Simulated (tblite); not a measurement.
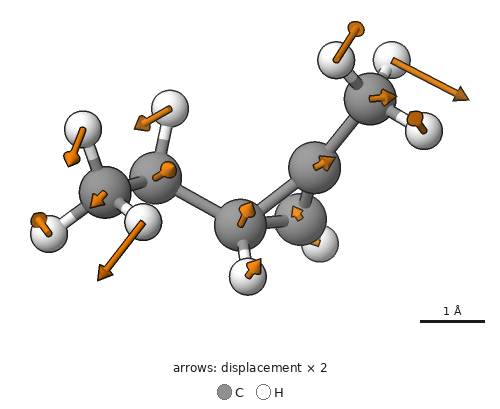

A relaxation of C$_{6}$H$_{9}$ (multiplicity 2). The starting structure is drawn; orange arrows show the displacements, 2 times their true length. The two geometries are superimposed by the best rigid fit.

Style: ball-and-stick. Shown from a free direction.

Computed with GFN2-xTB geometry optimisation, gas phase in tblite 0.8.0. 

Atoms of which element are displaced furthest, and by how much?

Answer. Hydrogen: up to 0.69 Å, against 0.41 Å for carbon.

Describe the change and its energy.

Answer. The energy falls by 91.7 kJ/mol in 112 geometry steps. An H atom moves most after the best rigid fit: 0.69 Å. By element the largest moves are H 0.69 Å, C 0.41 Å. Near-neighbour distances that change, for instance: C–C 1.530 → 1.437 Å, C–C 1.485 → 1.529 Å, C–H 1.115 → 1.078 Å, C–C 1.330 → 1.296 Å. Among the angles between lasting bonds that change: C–C–C 109.9° → 123.0°, C–C–H 106.2° → 118.4°, C–C–H 107.4° → 118.6°. Groups turn about C–C by about 35°.

The GFN2-xTB geometry optimisation behind this (15 atoms in its input) took 0.52 s (wall time) on one thread of Arm Neoverse V1, with a peak memory of 0.17 GiB. The host was shared, so the time is rough.
